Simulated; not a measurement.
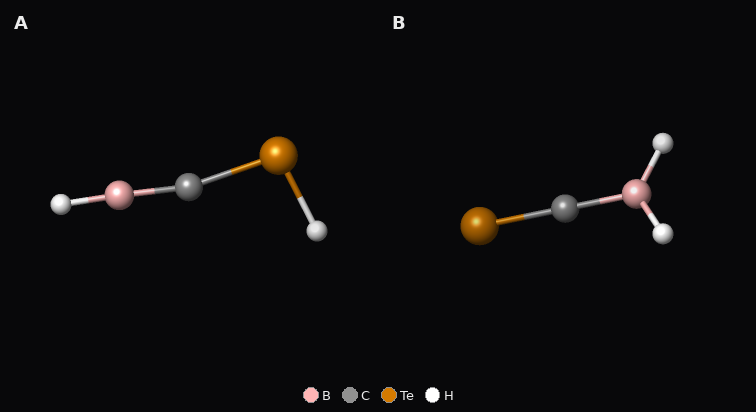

2 stationary structures of one formula. State: charge +1, singlet. Geometries: PBE0-D4/def2-TZVP. Electronic energies: RHF-CCSD(T) (frozen core)/def2-TZVPP, without zero-point energy. No frequency run is at hand to confirm each as a minimum.

Which is lowest in energy, and by how much?

B is lowest; A lies 26.5 kcal/mol above it.

Give E(B) − E(A) in kcal/mol at these levels too: PBE0-D4/def2-TZVP; RHF-CCSD(T) (frozen core)/def2-TZVPP; ωB97M-V/def2-TZVPP; B3LYP-D4/def2-TZVPP; PBE-D4/def2-TZVPP; PBE0-D4/def2-TZVPP; r2SCAN-D4/def2-TZVPP.

```json
{"level": "PBE0-D4/def2-TZVP", "E(B) − E(A) (kcal/mol)": "−22.4"}
{"level": "RHF-CCSD(T) (frozen core)/def2-TZVPP", "E(B) − E(A) (kcal/mol)": "−26.5"}
{"level": "ωB97M-V/def2-TZVPP", "E(B) − E(A) (kcal/mol)": "−21.6"}
{"level": "B3LYP-D4/def2-TZVPP", "E(B) − E(A) (kcal/mol)": "−23.2"}
{"level": "PBE-D4/def2-TZVPP", "E(B) − E(A) (kcal/mol)": "−23.5"}
{"level": "PBE0-D4/def2-TZVPP", "E(B) − E(A) (kcal/mol)": "−22.3"}
{"level": "r2SCAN-D4/def2-TZVPP", "E(B) − E(A) (kcal/mol)": "−24.1"}
```

Cost: 14 timed runs behind this (inputs of 5 atoms) took 1.9 to 31 s of wall time each (median 3.6 s), on 2 threads of Intel Xeon Platinum 8259CL. For example: PBE-D4/def2-TZVPP (2 runs), 1.9 to 2 s each; PBE0-D4/def2-TZVP relaxation, 31 s. This isn't a like-for-like benchmark. The hosts were shared with other jobs. The program was a development build.
